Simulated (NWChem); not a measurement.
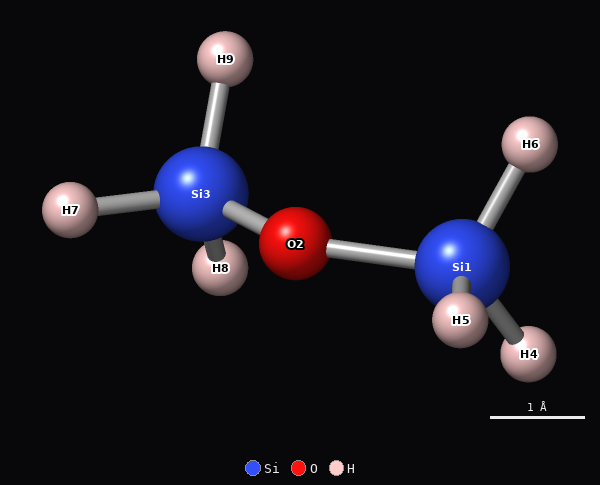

Figure 1. The structure as given in the input (ball-and-stick view, seen at a tilt; atoms are numbered from 1 in the order of the input). Bond lengths as drawn: H–Si 1.48 to 1.49 Å and O–Si 1.63 to 1.88 Å.

**Single-point calculation of Si2H6O (part 1 of 2)**

- system: Si2H6O, SMILES [SiH3]O[SiH3]
- method: HF/cc-pVDZ, RHF (NWChem 7.3.0)

A bond length was changed on purpose from its optimised value.

Input file
```
start nw
memory total 2200 mb
geometry noautosym nocenter noautoz
  Si      -0.880661       1.196907      -1.020638
  O        0.425550       0.090990      -0.245380
  Si       0.775570      -1.038810       0.881750
  H       -1.957641       0.370827      -1.626778
  H       -0.231011       2.016667      -2.071338
  H       -1.476541       2.087007       0.010212
  H        2.224270      -1.343130       0.800010
  H       -0.009310      -2.275600       0.628780
  H        0.448290      -0.527870       2.238910
end
basis "ao basis" spherical bse
  * library cc-pVDZ
end
scf
  singlet
  rhf
  thresh 1e-08
  maxiter 80
  print medium
end
task scf energy
```

Machine: 1 thread of AMD EPYC (Zen 3), 24 GiB of memory available, shared host.

Command:
```bash
nwchem nw.nw > nw.out
```

The program's output
```
Northwest Computational Chemistry Package (NWChem) 7.3.0
             --------------------------------------------------------

           Job information
           ---------------

    nwchem branch   = 7.3.0
    use scalapack   = T
    input           = nw.nw
    prefix          = nw.
    data base       = ./nw.db
    status          = startup
    nproc           =        1

           Memory information
           ------------------

    heap     =     72089594 doubles =      550.0 Mbytes
    stack    =     72089599 doubles =      550.0 Mbytes
    global   =    144179200 doubles =     1100.0 Mbytes (distinct from heap & stack)
    total    =    288358393 doubles =     2200.0 Mbytes
    verify   = yes
    hardfail = no

           Directory information
           ---------------------

  0 permanent = .
  0 scratch   = .

                                NWChem Input Module
                                -------------------

 Scaling coordinates for geometry "geometry" by  1.889725989
 (inverse scale =  0.529177249)

                             Geometry "geometry" -> ""
                             -------------------------

 Output coordinates in angstroms (scale by  1.889725989 to convert to a.u.)

  No.       Tag          Charge          X              Y              Z
 ---- ---------------- ---------- -------------- -------------- --------------
    1 Si                  14.0000    -0.88066100     1.19690700    -1.02063800
    2 O                    8.0000     0.42555000     0.09099000    -0.24538000
    3 Si                  14.0000     0.77557000    -1.03881000     0.88175000
    4 H                    1.0000    -1.95764100     0.37082700    -1.62677800
    5 H                    1.0000    -0.23101100     2.01666700    -2.07133800
    6 H                    1.0000    -1.47654100     2.08700700     0.01021200
    7 H                    1.0000     2.22427000    -1.34313000     0.80001000
    8 H                    1.0000    -0.00931000    -2.27560000     0.62878000
    9 H                    1.0000     0.44829000    -0.52787000     2.23891000

      Atomic Mass
      -----------

      Si                27.976930
      O                 15.994910
      H                  1.007825

 Effective nuclear repulsion energy (a.u.)     151.3241500122

            Nuclear Dipole moment (a.u.)
            ----------------------------
        X                 Y               Z
 ---------------- ---------------- ----------------
     1.7596807152     6.1778525176    -7.4222314119

            XYZ format geometry
            -------------------
     9
 geometry
 Si                   -0.88066100     1.19690700    -1.02063800
 O                     0.42555000     0.09099000    -0.24538000
 Si                    0.77557000    -1.03881000     0.88175000
 H                    -1.95764100     0.37082700    -1.62677800
 H                    -0.23101100     2.01666700    -2.07133800
 H                    -1.47654100     2.08700700     0.01021200
 H                     2.22427000    -1.34313000     0.80001000
 H                    -0.00931000    -2.27560000     0.62878000
 H                     0.44829000    -0.52787000     2.23891000

 ==============================================================================
                                internuclear distances
 ------------------------------------------------------------------------------
       center one      |      center two      | atomic units |  angstroms
 ------------------------------------------------------------------------------
    2 O                |   1 Si               |     3.55061  |     1.87890
    3 Si               |   2 O                |     3.08748  |     1.63382
    4 H                |   1 Si               |     2.80909  |     1.48651
    5 H                |   1 Si               |     2.80166  |     1.48257
    6 H                |   1 Si               |     2.80928  |     1.48661
    7 H                |   3 Si               |     2.80166  |     1.48257
    8 H                |   3 Si               |     2.80908  |     1.48650
    9 H                |   3 Si               |     2.80931  |     1.48663
 ------------------------------------------------------------------------------
                         number of included internuclear distances:          8
 ==============================================================================

 ==============================================================================
                                 internuclear angles
 ------------------------------------------------------------------------------
        center 1       |       center 2       |       center 3       |  degrees
 ------------------------------------------------------------------------------
    2 O                |   1 Si               |   4 H                |   110.17
    2 O                |   1 Si               |   5 H                |   108.25
    2 O                |   1 Si               |   6 H                |   110.18
    4 H                |   1 Si               |   5 H                |   109.62
    4 H                |   1 Si               |   6 H                |   108.97
    5 H                |   1 Si               |   6 H                |   109.63
    1 Si               |   2 O                |   3 Si               |   147.20
    2 O                |   3 Si               |   7 H                |   108.25
    2 O                |   3 Si               |   8 H                |   110.17
    2 O                |   3 Si               |   9 H                |   110.18
    7 H                |   3 Si               |   8 H                |   109.62
    7 H                |   3 Si               |   9 H                |   109.63
    8 H                |   3 Si               |   9 H                |   108.97
 ------------------------------------------------------------------------------
                            number of included internuclear angles:         13
 ==============================================================================

 Summary of "ao basis" -> "" (spherical)
 ------------------------------------------------------------------------------
       Tag                 Description            Shells   Functions and Types
 ---------------- ------------------------------  ------  ---------------------
 *                          cc-pVDZ                   on all atoms

                      Basis "ao basis" -> "ao basis" (spherical)
                      -----
  [basis functions not shown]

 Summary of "ao basis" -> "ao basis" (spherical)
 ------------------------------------------------------------------------------
       Tag                 Description            Shells   Functions and Types
 ---------------- ------------------------------  ------  ---------------------
 Si                         cc-pVDZ                  8       18   4s3p1d
 O                          cc-pVDZ                  6       14   3s2p1d
 H                          cc-pVDZ                  3        5   2s1p

                                 NWChem SCF Module
                                 -----------------

  ao basis        = "ao basis"
  functions       =    80
  atoms           =     9
  closed shells   =    21
  open shells     =     0
  charge          =   0.00
  wavefunction    = RHF
  input vectors   = atomic
  output vectors  = ./nw.movecs
  use symmetry    = F
  symmetry adapt  = F

 Summary of "ao basis" -> "ao basis" (spherical)
 ------------------------------------------------------------------------------
       Tag                 Description            Shells   Functions and Types
 ---------------- ------------------------------  ------  ---------------------
 Si                         cc-pVDZ                  8       18   4s3p1d
 O                          cc-pVDZ                  6       14   3s2p1d
 H                          cc-pVDZ                  3        5   2s1p

 Forming initial guess at       0.1s

      Superposition of Atomic Density Guess
      -------------------------------------

 Sum of atomic energies:        -655.42988097

      Non-variational initial energy
      ------------------------------

 Total energy =    -656.108920
 1-e energy   =   -1208.250159
 2-e energy   =     400.817089
 HOMO         =      -0.380222
 LUMO         =      -0.006441

 Starting SCF solution at       1.2s

 ----------------------------------------------
         Quadratically convergent ROHF

 Convergence threshold     :          1.000E-08
 Maximum no. of iterations :           80
 Final Fock-matrix accuracy:          1.000E-10
 ----------------------------------------------

              iter       energy          gnorm     gmax       time
             ----- ------------------- --------- --------- --------
                 1     -656.1931272593  1.03D+00  2.49D-01      3.1
                 2     -656.2555226946  3.01D-01  6.81D-02      7.1
                 3     -656.2657524893  1.61D-02  3.72D-03     12.1
                 4     -656.2657872618  1.02D-04  2.02D-05     20.3
                 5     -656.2657872636  2.81D-09  5.61D-10     35.5

       Final RHF  results
       ------------------

         Total SCF energy =   -656.265787263564
      One-electron energy =  -1210.354339033601
      Two-electron energy =    402.764401757867
 Nuclear repulsion energy =    151.324150012169

        Time for solution =     34.3s

             Final eigenvalues
             -----------------

              1
    1  -68.8472
    2  -68.8010
    3  -20.5427
    4   -6.1860
    5   -6.1446
    6   -4.2924
    7   -4.2924
    8   -4.2921
    9   -4.2521
   10   -4.2506
   11   -4.2505
   12   -1.2854
   13   -0.7626
   14   -0.6882
   15   -0.5642
   16   -0.5506
   17   -0.5499
   18   -0.4941
   19   -0.4935
   20   -0.4381
   21   -0.4346
   22    0.1177
   23    0.1783
   24    0.1858
   25    0.1875
   26    0.1974
   27    0.2246
   28    0.2267
   29    0.2518
   30    0.3885
   31    0.3946

                       ROHF Final Molecular Orbital Analysis
                       -------------------------------------

 Vector   12  Occ=2.000000D+00  E=-1.285416D+00
              MO Center=  4.0D-01,  4.4D-02, -1.8D-01, r^2= 5.6D-01
   Bfn.  Coefficient  Atom+Function         Bfn.  Coefficient  Atom+Function
  ----- ------------  ---------------      ----- ------------  ---------------
    21      0.508969  2 O  s                 20      0.439536  2 O  s

 Vector   13  Occ=2.000000D+00  E=-7.625654D-01
              MO Center= -2.3D-01,  4.9D-01, -4.6D-01, r^2= 3.6D+00
   Bfn.  Coefficient  Atom+Function         Bfn.  Coefficient  Atom+Function
  ----- ------------  ---------------      ----- ------------  ---------------
     3      0.350232  1 Si s                 35     -0.239163  3 Si s
    23      0.186642  2 O  py                24     -0.161737  2 O  pz
     4      0.150450  1 Si s

 Vector   14  Occ=2.000000D+00  E=-6.882313D-01
              MO Center= -5.2D-03, -1.4D-01,  1.5D-01, r^2= 5.5D+00
   Bfn.  Coefficient  Atom+Function         Bfn.  Coefficient  Atom+Function
  ----- ------------  ---------------      ----- ------------  ---------------
    35      0.319759  3 Si s                  3      0.240848  1 Si s
    71      0.152723  8 H  s                 76      0.153127  9 H  s
```

Cost: the NWChem run behind this (9 atoms in its input) took 36 s of wall time on one thread of AMD EPYC 7B13 (Zen 3). The machine was shared with other jobs.
